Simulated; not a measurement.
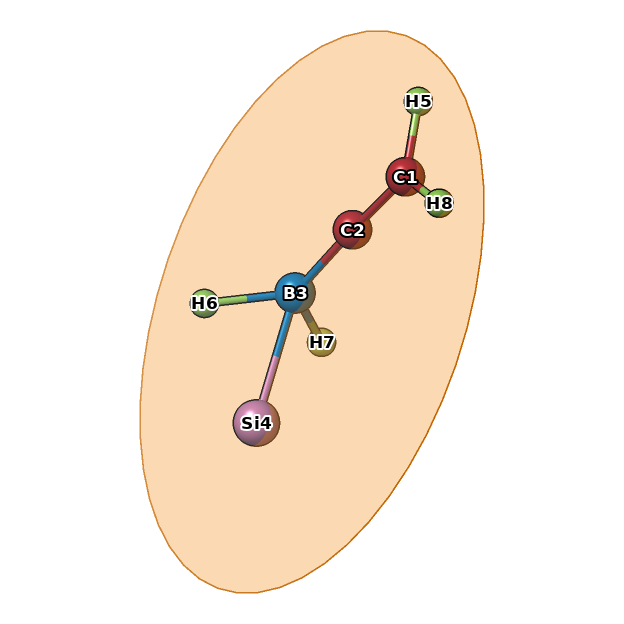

A disc through the centre of mass is drawn in. Atoms fade into the background with distance from the viewer. State: charge +1, singlet. The computed structure is the end point of a PBE-D4/def2-SVP optimisation. No frequency run is at hand to confirm it as a minimum.

### Is the plane of the disc a mirror plane of the structure?

Yes. The reflection leaves C1, C2, B3, Si4, H5, H8 in place and moves H6 ↔ H7. The point group is Cs.

Time and hardware: the calculation behind this (8 atoms in its input) took 34 s of wall time on 2 threads of Intel Xeon Platinum 8488C. The host was shared, so the time is rough. The program was a development build.
